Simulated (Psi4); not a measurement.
# TPSS/def2-SVPD run of BPH6 (SMILES [BH3-][PH3+])

Aim: the energy change on altering one bond length of BPH6 at TPSS/def2-SVPD, from 2 runs. 

The results are computed with Psi4 1.11.

1 further run of the same task is left out (it didn't finish).

### 1 Starting point

BPH6 has 8 atoms, charge 0, and is taken as a singlet. SMILES: `[BH3-][PH3+]`. Geometry: relaxed at PBE0-D4/def2-TZVP.

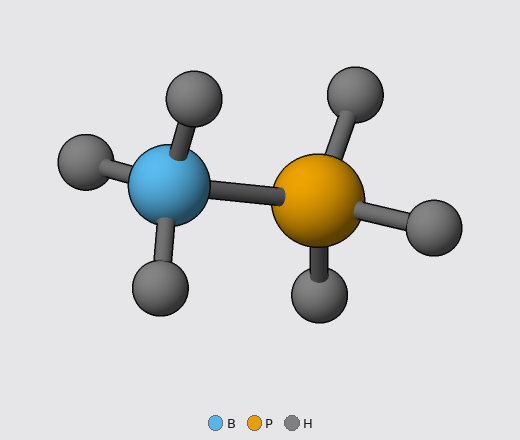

Viewed from a chosen angle; boron blue, phosphorus amber, hydrogen grey.

### 2 Energy and gradient at TPSS/def2-SVPD

File calc.dat:

```
memory 1600 MB

molecule system {
  0 1
  B     -0.556100     0.227200    -0.914000
  P      0.433900    -0.181600     0.667700
  H     -1.693400     0.343100    -0.520100
  H     -0.367800    -0.730200    -1.628000
  H     -0.055500     1.254200    -1.309900
  H      0.418800     0.755700     1.718800
  H      1.823100    -0.380300     0.547100
  H      0.089200    -1.345200     1.382600
  units angstrom
  symmetry c1
  no_reorient
  no_com
}

set {
  basis def2-SVPD
  reference rks
  puream true
  e_convergence 1e-09
  d_convergence 1e-08
  scf_type pk
  dft_radial_points 99
  dft_spherical_points 590
}

energy_value, wavefunction = gradient("tpss", return_wfn=True)
oeprop(wavefunction, "DIPOLE", "MULLIKEN_CHARGES", "WIBERG_LOWDIN_INDICES")
print_variables()
```

Launch:

```sh
$ psi4 calc.dat calc.out -n 1
```

calc.out:

```text
[...]
  Running in c1 symmetry.
[...]
  Nuclear repulsion =   59.544517156228117
[...]
  Multiplicity = 1
[...]
  Nalpha       = 13
  Nbeta        = 13
[...]
    Number of basis functions: 92
[...]
   @RKS iter   1:  -369.48226770848925   -1.30949e-01   5.88003e-03 DIIS/ADIIS
[...]
   @RKS iter  10:  -369.70563130815310   -1.64846e-12   1.78574e-09 DIIS
[...]
    Orbital Energies [Eh]
    ---------------------
    Doubly Occupied:
       1A    -76.651209     2A     -6.542845     3A     -6.433179
       4A     -4.616649     5A     -4.616648     6A     -4.612510
       7A     -0.654904     8A     -0.461514     9A     -0.407793
      10A     -0.407773    11A     -0.290468    12A     -0.274443
      13A     -0.274436
[...]
  @RKS Final Energy:  -369.70563130815310
   => Energetics <=
    Nuclear Repulsion Energy =             59.5445171562281175
    One-Electron Energy =                -625.8397763174992861
    Two-Electron Energy =                 226.1477064537725425
    DFT Exchange-Correlation Energy =     -29.5580786006545537
    Empirical Dispersion Energy =           0.0000000000000000
    VV10 Nonlocal Energy =                  0.0000000000000000
    Total Energy =                       -369.7056313081531016
[...]
  -Total Gradient:
     Atom            X                  Y                   Z
    ------   -----------------  -----------------  -----------------
       1        0.002199563935    -0.000937316263     0.003513600265
       2       -0.001203762374     0.000534109610    -0.001891458933
       3        0.003947838793    -0.000465525012    -0.000967683570
       4       -0.000421648756     0.003085579396     0.002682595138
       5       -0.001436948233    -0.003461202913     0.001629791805
       6       -0.000077298307    -0.002476169002    -0.003018022919
       7       -0.003811542043     0.000574135229     0.000140474918
       8        0.000802839772     0.003146814018    -0.002092241858
[...]
 Multipole Moments:
 ------------------------------------------------------------------------------------
     Multipole            Electronic (a.u.)      Nuclear  (a.u.)        Total (a.u.)
 ------------------------------------------------------------------------------------
 L = 1.  Multiply by 2.5417464519 to convert [e a0] to [Debye]
 Dipole X            :         -6.6451428            7.4500563            0.8049135
 Dipole Y            :          2.8625790           -3.1949600           -0.3323809
 Dipole Z            :         -9.3644696           10.6504964            1.2860268
 Magnitude           :                                                    1.5531348
[...]
  Mulliken Charges: (a.u.)
   Center  Symbol    Alpha    Beta     Spin     Total
       1     B     2.98454  2.98454  0.00000 -0.96907
       2     P     7.81130  7.81130  0.00000 -0.62261
       3     H     0.38586  0.38586  0.00000  0.22828
       4     H     0.38581  0.38581  0.00000  0.22839
       5     H     0.38586  0.38586  0.00000  0.22827
       6     H     0.34889  0.34889  0.00000  0.30222
       7     H     0.34887  0.34887  0.00000  0.30227
       8     H     0.34888  0.34888  0.00000  0.30225
   Total alpha = 13.00000, Total beta = 13.00000, Total charge = -0.00000
[...]
```

It took 81 s on 1 thread of Intel Xeon Platinum 8259CL at 2.50GHz (Skylake/Cascade Lake), shared host; peak memory 0.93 GiB.

### 3 The distorted shape, same level

File calc.in:

```
memory 1.6 GB

molecule m {
  0 1
  B
  P 1 r2
  H 1 r3 2 a3
  H 1 r4 3 a4 2 d4
  H 1 r5 4 a5 3 d5
  H 2 r6 1 a6 4 d6
  H 2 r7 6 a7 1 d7
  H 2 r8 6 a8 7 d8

  r2 = 1.910234
  r3 = 1.209149
  a3 = 103.78266
  r4 = 1.209077
  a4 = 114.50423
  d4 = 112.45937
  r5 = 1.5719
  a5 = 114.50199
  d5 = -135.1166
  r6 = 1.408393
  a6 = 118.03282
  d6 = -179.98103
  r7 = 1.408511
  a7 = 99.69246
  d7 = 129.17104
  r8 = 1.408497
  a8 = 99.69328
  d8 = 101.6758
  symmetry c1
  no_reorient
  no_com
}

set globals {
  puream true
  e_convergence 1e-09
  d_convergence 1e-08
  scf_type pk
  dft_radial_points 99
  dft_spherical_points 590
}

E, wfn = gradient('tpss/def2-SVPD', return_wfn=True)
oeprop(wfn, 'DIPOLE', 'QUADRUPOLE', 'LOWDIN_CHARGES', title='TPSS')
```

Launch:

```sh
$ psi4 calc.in calc.out -n 1
```

calc.out:

```text
[...]
  Running in c1 symmetry.
[...]
  Nuclear repulsion =   58.646853853512340
[...]
  Multiplicity = 1
[...]
  Nalpha       = 13
  Nbeta        = 13
[...]
    Number of basis functions: 92
[...]
   @RKS iter   1:  -369.47453414859837   -1.80544e-01   5.56273e-03 ADIIS/DIIS
[...]
   @RKS iter  11:  -369.67717212681339   -2.38742e-12   2.54444e-09 DIIS
[...]
    Orbital Energies [Eh]
    ---------------------
    Doubly Occupied:
       1A    -76.656109     2A     -6.575208     3A     -6.437955
       4A     -4.621398     5A     -4.621381     6A     -4.617406
       7A     -0.658755     8A     -0.458640     9A     -0.411003
      10A     -0.410618    11A     -0.295696    12A     -0.283041
      13A     -0.247525
[...]
  @RKS Final Energy:  -369.67717212681339
   => Energetics <=
    Nuclear Repulsion Energy =             58.6468538535123400
    One-Electron Energy =                -623.9395640597156216
    Two-Electron Energy =                 225.0955033831961885
    DFT Exchange-Correlation Energy =     -29.4799653038062637
    Empirical Dispersion Energy =           0.0000000000000000
    VV10 Nonlocal Energy =                  0.0000000000000000
    Total Energy =                       -369.6771721268133888
[...]
  -Total Gradient:
     Atom            X                  Y                   Z
    ------   -----------------  -----------------  -----------------
       1       -0.046383083649     0.026745458584     0.017776370533
       2       -0.005572932971     0.003258464404    -0.002379613862
       3       -0.003276071429    -0.001653569462     0.003050590271
       4       -0.000189304001     0.003674041191     0.003047799313
       5        0.053807802866    -0.031051792846    -0.017041952950
       6       -0.002540866912    -0.001850322590    -0.001499618478
       7        0.000328895620     0.003087448130    -0.001471878367
       8        0.003824380424    -0.002209044864    -0.001482620739
[...]
 Multipole Moments:
 ------------------------------------------------------------------------------------
     Multipole            Electronic (a.u.)      Nuclear  (a.u.)        Total (a.u.)
 ------------------------------------------------------------------------------------
 L = 1.  Multiply by 2.5417464519 to convert [e a0] to [Debye]
 Dipole X            :         -0.4622743            0.2625342           -0.1997401
 Dipole Y            :          0.2659320           -0.1506596            0.1152725
 Dipole Z            :          2.2079284           -0.5679190            1.6400094
 Magnitude           :                                                    1.6561445
 L = 2.  Multiply by 1.3450342976 to convert [e a0^2] to [Debye ang]
 Quadrupole XX       :        -36.1305490           18.2016126          -17.9289363
 Quadrupole XY       :          1.7280386           -1.4651529            0.2628857
[...]
```

It took 80 s on 1 thread of Intel Xeon Platinum 8259CL at 2.50GHz (Skylake/Cascade Lake), shared host; peak memory 0.93 GiB.

### 4 Outcome

Level: TPSS/def2-SVPD.

```
                                                         quantity          value
                                        first shape: total energy  -369.70563 Eh
                                       first shape: dipole moment         3.95 D
                                         first shape: HOMO energy       -7.47 eV
                                         first shape: LUMO energy       -0.32 eV
                                       first shape: HOMO–LUMO gap        7.15 eV
                            first shape: largest force on an atom     0.219 eV/Å
                                    distorted shape: total energy  -369.67717 Eh
                                   distorted shape: dipole moment         4.21 D
                                     distorted shape: HOMO energy       -6.74 eV
                                     distorted shape: LUMO energy       -0.47 eV
                                   distorted shape: HOMO–LUMO gap        6.26 eV
                        distorted shape: largest force on an atom     3.313 eV/Å
energy change with the B1–H5 bond stretched from 1.209 to 1.572 Å       0.774 eV
```

**Reading.** With the B1–H5 bond stretched from 1.209 to 1.572 Å the energy rises by 0.77 eV (74.7 kJ/mol). The first shape isn't relaxed at this level, so the change isn't measured from a minimum.
